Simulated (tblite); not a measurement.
**GFN1-xTB run of CH4AlNO (SMILES [H]/N=[CH]\[AlH][OH])**

What is the vertical ionisation energy of CH4AlNO at GFN1-xTB? 

The results are computed with tblite 0.8.0.

31 further runs of the same task are left out: 31 set aside as unsound or not needed.

### Step 1. The molecule

The species is CH4AlNO (8 atoms), meant as a singlet with charge 0. SMILES: `[H]/N=[CH]\[AlH][OH]`. The shape comes from GFN2-xTB, which is rough for such elements, and wasn't checked as a minimum. This is one conformer, not always the lowest.

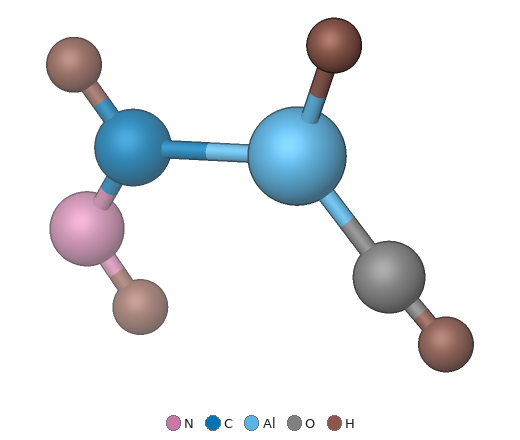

Viewed from a chosen angle; nitrogen pink, carbon blue, aluminium blue, oxygen grey, hydrogen brown.

### Step 2. Energy and forces at GFN1-xTB

The input, run.py:

```python
import json
import numpy as np
from tblite.interface import Calculator

symbols = ["N", "C", "Al", "O", "H", "H", "H", "H"]
numbers = np.array([7, 6, 13, 8, 1, 1, 1, 1])
positions = np.array([  # bohr
    [-2.329465, 2.944741, 0.631490],
    [-0.020636, 2.434175, 0.295950],
    [1.538577, -1.013706, -0.302507],
    [-0.191921, -3.581485, -0.409749],
    [-3.512358, 1.413553, 0.586911],
    [1.203661, 4.109455, 0.353870],
    [4.409789, -1.181910, -0.659496],
    [-1.097666, -5.124805, -0.496469],
])

tb = Calculator("GFN1-xTB", numbers, positions, charge=0, uhf=0)
tb.set("verbosity", 0)
tb.set("accuracy", 0.1)
tb.add("spin-polarization", 1.0)
wfn = tb.singlepoint()

print(f"Total energy: {wfn.get('energy'):.8f} Eh")
eps = np.atleast_2d(wfn.get("orbital-energies")) * 27.211386
occ = np.atleast_2d(wfn.get("orbital-occupations"))
filled = occ.sum(axis=0) if eps.shape[0] == 1 else occ[0]
homo = np.nonzero(filled > 0.5)[0].max()
print(f"HOMO {eps[0, homo]:.4f} eV")
if homo + 1 < eps.shape[1]:
    print(f"LUMO {eps[0, homo + 1]:.4f} eV, gap {eps[0, homo + 1] - eps[0, homo]:.4f} eV")
mu = wfn.get("dipole") * 2.541746
print(f"Dipole moment: {np.linalg.norm(mu):.4f} D, components " + " ".join(f"{c:.4f}" for c in mu))
q = wfn.get("charges")
g = wfn.get("gradient")
print("atom     charge      dE/dx        dE/dy        dE/dz   (Eh/bohr)")
for i, s in enumerate(symbols):
    print(f"{s:<2}{i + 1:<3} {q[i]:9.4f} {g[i, 0]:12.7f} {g[i, 1]:12.7f} {g[i, 2]:12.7f}")
print(f"gradient norm {np.linalg.norm(g):.6f} Eh/bohr")
out = {k: np.asarray(wfn.get(k)).tolist() for k in ("energy", "gradient", "charges", "dipole", "orbital-energies", "orbital-occupations")}
out.update(symbols=symbols, positions=(positions * 0.529177210903).tolist())
json.dump(out, open("results.json", "w"))
```

On the command line:

```console
$ python run.py
```

Standard output:

```text
Total energy: -13.45882995 Eh
HOMO -10.4922 eV
LUMO -7.3853 eV, gap 3.1069 eV
Dipole moment: 2.4333 D, components -0.2172 -2.4082 -0.2725
atom     charge      dE/dx        dE/dy        dE/dz   (Eh/bohr)
N 1     -0.3667    0.0070047   -0.0032448   -0.0012141
C 2      0.0719   -0.0030156    0.0086775    0.0013468
Al3      0.4447   -0.0071272   -0.0296388   -0.0027233
O 4     -0.6106    0.0088419    0.0125561    0.0005277
H 5      0.1997    0.0010857    0.0025224    0.0001837
H 6      0.0222   -0.0044247    0.0018923    0.0007733
H 7     -0.1175   -0.0045272    0.0039258    0.0009926
H 8      0.3565    0.0021622    0.0033094    0.0001132
gradient norm 0.037469 Eh/bohr
```

Wall time 0.19 s (1 thread of Intel Xeon at 2.70GHz, shared host).

### Step 3. The doublet cation, same level

The input, job.py:

```python
# GFN1-xTB energy and gradient with ASE
import json
import numpy as np
from ase import Atoms
from ase.units import Bohr
from tblite.ase import TBLite
from ase.units import kJ, mol as mol_
from ase.units import Debye

system = Atoms(["N", "C", "Al", "O", "H", "H", "H", "H"], positions=Bohr * np.array([
    [-2.329465, 2.944741, 0.631490],
    [-0.020636, 2.434175, 0.295950],
    [1.538577, -1.013706, -0.302507],
    [-0.191921, -3.581485, -0.409749],
    [-3.512358, 1.413553, 0.586911],
    [1.203661, 4.109455, 0.353870],
    [4.409789, -1.181910, -0.659496],
    [-1.097666, -5.124805, -0.496469],
]))
start = system.get_positions()

system.calc = TBLite(
    method="GFN1-xTB",
    charge=1,
    multiplicity=2,
    accuracy=0.1,
    spin_polarization=1.0,
)
print(f"Potential energy: {system.get_potential_energy() / (kJ / mol_):.6f} kJ/mol")
print(f"Dipole: {np.linalg.norm(system.get_dipole_moment()) / Debye:.4f} D")
print("Charges:", np.round(system.get_charges(), 4))
print("Forces (eV/angstrom):")
for a, F in zip(system, system.get_forces()):
    print(f"{a.symbol:<2} {F[0]:11.6f} {F[1]:11.6f} {F[2]:11.6f}")
json.dump(dict(energy=system.get_potential_energy(), forces=system.get_forces().tolist(), dipole=system.get_dipole_moment().tolist(), charges=system.get_charges().tolist(),
               symbols=system.get_chemical_symbols(), start=start.tolist(), final=system.positions.tolist()), open("results.json", "w"))
```

On the command line:

```console
$ python job.py
```

Standard output:

```text
------------------------------------------------------------
  cycle        total energy    energy error   density error
------------------------------------------------------------
      1     -12.69091326776  -1.2810165E+01   4.3600330E-01
      2     -12.91545184554  -2.2453858E-01   2.3569398E-01
      3     -12.92914354960  -1.3691704E-02   1.3835074E-01
      4     -12.95555128408  -2.6407734E-02   4.3323517E-02
      5     -12.95584432724  -2.9304316E-04   1.1366717E-02
      6     -12.95618633299  -3.4200575E-04   5.7095247E-03
      7     -12.95626658258  -8.0249587E-05   2.9582503E-03
      8     -12.95627408556  -7.5029850E-06   2.1132391E-03
      9     -12.95628841352  -1.4327956E-05   1.2799756E-03
     10     -12.95629660329  -8.1897717E-06   1.9330936E-04
     11     -12.95629652601   7.7277864E-08   1.8622071E-04
     12     -12.95629665428  -1.2826362E-07   6.4711207E-05
     13     -12.95629667441  -2.0129647E-08   1.7191099E-05
     14     -12.95629667538  -9.7448805E-10   5.5424046E-06
     15     -12.95629667545  -6.7251094E-11   3.1473233E-06
     16     -12.95629667550  -4.8768101E-11   7.4155080E-07
------------------------------------------------------------

 total:                                   0.012 sec
Potential energy: -34016.752241 kJ/mol
Dipole: 0.6799 D
Charges: [-0.1542  0.1597  0.6502 -0.5717  0.2924  0.1399  0.0636  0.4202]
Forces (eV/angstrom):
N     2.602117   -2.163864   -0.570308
C    -2.557852    2.121389    0.561751
Al    0.698501   -0.415397   -0.132719
O     0.157994    0.648104    0.057888
H    -0.643612    0.461047    0.131760
H     0.450115   -0.360244   -0.097890
H    -0.423763    0.100991    0.062695
H    -0.283499   -0.392025   -0.013176
```

Run time: 0.31 s. Hardware: 1 thread of Intel Xeon at 2.70GHz, shared host.

### Step 4. What came out

Level: GFN1-xTB.

```
                                          quantity         value
                     singlet CH4AlNO: total energy  -13.45883 Eh
                    singlet CH4AlNO: dipole moment        2.43 D
                      singlet CH4AlNO: HOMO energy     -10.49 eV
                      singlet CH4AlNO: LUMO energy      -7.39 eV
                    singlet CH4AlNO: HOMO–LUMO gap       3.11 eV
         singlet CH4AlNO: largest force on an atom    1.574 eV/Å
                      doublet cation: total energy  -12.95630 Eh
          doublet cation: largest force on an atom    3.432 eV/Å
vertical ionisation energy (to the doublet cation)     13.675 eV
```

In words: Removing an electron at fixed nuclei costs 13.67 eV (1319 kJ/mol). The largest force (singlet CH4AlNO) is 1.57 eV/Å: the shape isn't a stationary point for this species at this level. No empirical shift is applied, and without it xTB methods put this difference several eV too high. Mulliken charges (singlet CH4AlNO) run from -0.61 on O4 to +0.44 on Al3. Mulliken charges (doublet cation) run from -0.57 on O4 to +0.65 on Al3.
